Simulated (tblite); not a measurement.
**Run report: C$_{2}$H$_{3}$F$_{3}$NSi (charge −1), nudged elastic band**

- system: C$_{2}$H$_{3}$F$_{3}$NSi, charge −1, SMILES C[Si-](F)(F)(F)C#N
- method: GFN2-xTB climbing-image nudged elastic band, gas phase (tblite 0.8.0)

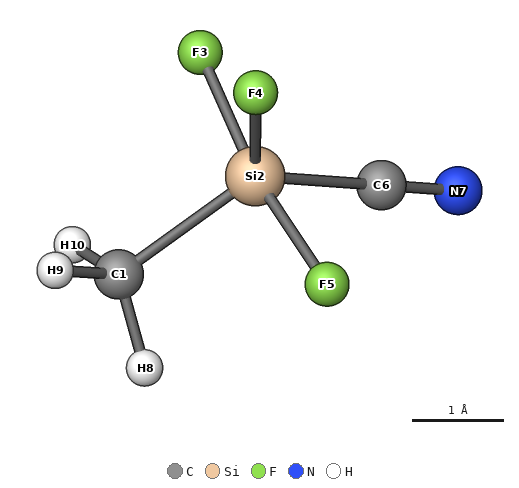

Figure 1. The input geometry (ball-and-stick view, seen at a tilt; atoms are numbered from 1 in the order of the input). Bond lengths as drawn: C–H 1.08 to 1.09 Å, C–N 1.15 Å, C–Si 1.89 to 1.90 Å and F–Si 1.64 to 1.72 Å.

**Input**
```
{"job": {"xc": "GFN2-xTB", "basis": "xTB", "kind": "neb"}, "charge": -1, "multiplicity": 1}
C     -1.335643    -0.314308    -0.086079
Si     0.374380     0.494732     0.124559
F      0.486880     1.009572    -1.508928
F      0.464726     2.076528     0.537570
F      0.477610     0.145242     1.801805
C      1.853739    -0.647805    -0.169744
N      2.750249    -1.341858    -0.348131
H     -1.434349    -1.192446     0.543653
H     -2.117539     0.383869     0.197961
H     -1.511169    -0.608871    -1.115194
```

The first line tells a small driver script what to run in tblite; the rest is the geometry in Å.

Run as:
```bash
OMP_NUM_THREADS=1 python <driver script> task.json out
```

**The program's output**
```
image   E - E0 / eV
  0       0.0000
  1       0.0320
  2       0.0918
  3       0.1553
  4       0.1999
  5       0.2131
  6       0.2110
```

**Summary**

| quantity | value |
| --- | --- |
| outcome | converged |
| forward barrier | 0.213 eV |
| hardware | 1 CPU thread, shared host |
| wall time | 1.6 s |
| peak memory | 0.19 GiB |

Hardware used: one thread of Intel Xeon Platinum 8488C. The machine was shared with other jobs.
